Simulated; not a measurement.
# How the atoms of SnBr₂ vibrate

SnBr₂, cubic, space group Fm3̄m (No. 225). The arrows show how the atoms move in two of the vibrations at the zone centre; half a period later all arrows turn round. Modes computed with PBE by linear response, at the computed lattice constants.

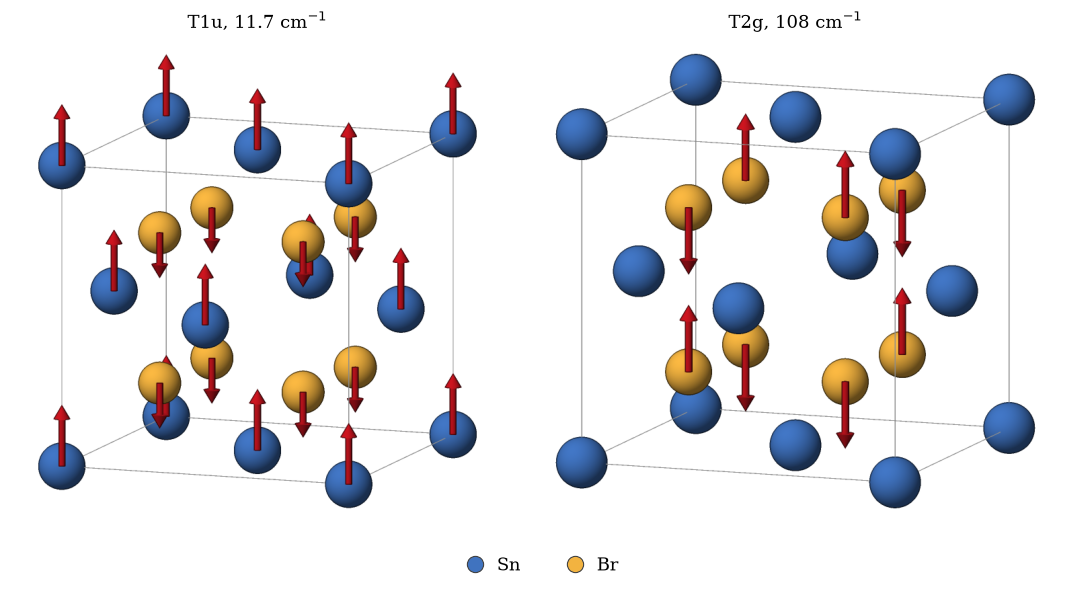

- The T1u mode at 11.7 cm⁻¹ is threefold, so the motion can also point elsewhere; in it Sn has 57 % of the kinetic energy.
- The T2g mode at 108 cm⁻¹ is threefold, so the motion can also point elsewhere; in it the Sn atom stays at rest and the Br atoms move. It is seen in Raman scattering.
- For polar vibrations these are the transverse frequencies; the longitudinal partner, which the crystal's own electric field lifts, lies higher.

Away from the zone centre this structure has imaginary frequencies with PBE, so it isn't stable at this level.

The structure was drawn up for calculations; no measured crystal of this kind stands behind it.

Measured cost: 2.3 min on 4 threads of Arm Neoverse V1, shared host (DFPT phonons and Raman tensors, PBE, SnBr2, 3 atoms, k-mesh 8×8×8, cutoff 420 eV).
